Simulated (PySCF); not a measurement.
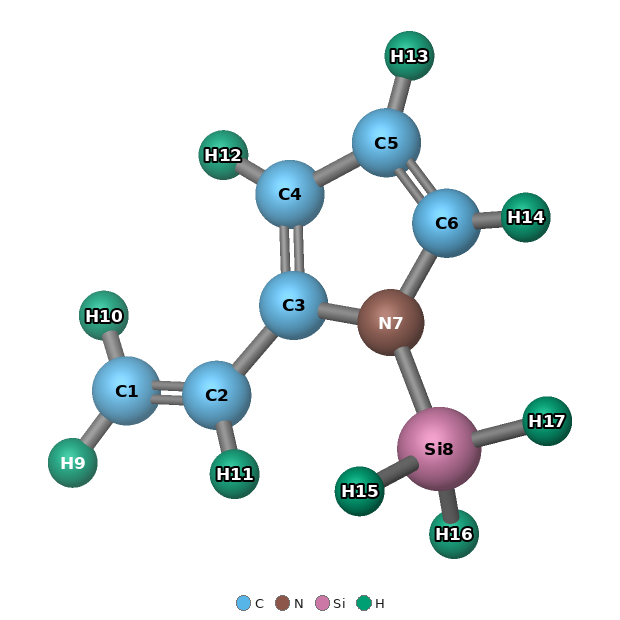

The computed structure is the end point of a PBE0-D3(BJ)/def2-SVP optimisation. No frequency run is at hand to confirm it as a minimum. Properties computed with B3LYP/pcJ-1 indirect spin-spin coupling, non-relativistic, gas phase (PySCF 2.14.0). Isotopes: 13C, 1H, 15N, 29Si.

Give the spin–spin coupling constants of these pairs, with the number of bonds between them: C6/N7, N7/Si8, Si8/H16, C5/N7, C6/Si8, N7/H14, C2/Si8, C4/Si8, C5/Si8, N7/H12, Si8/H14.

```tsv
pair	bonds apart	J (Hz)
C6, N7	1	−11.1
N7, Si8	1	14.8
Si8, H16	1	−240.3
C5, N7	2	−3.0
C6, Si8	2	−4.0
N7, H14	2	−6.7
C2, Si8	3	−2.9
C4, Si8	3	−3.1
C5, Si8	3	−5.1
N7, H12	3	−4.6
Si8, H14	3	−3.4
```

Time and hardware: the B3LYP/pcJ-1 indirect spin-spin coupling run behind this took 2.2 min (wall time) on one thread of Arm Neoverse V2. Shared host.
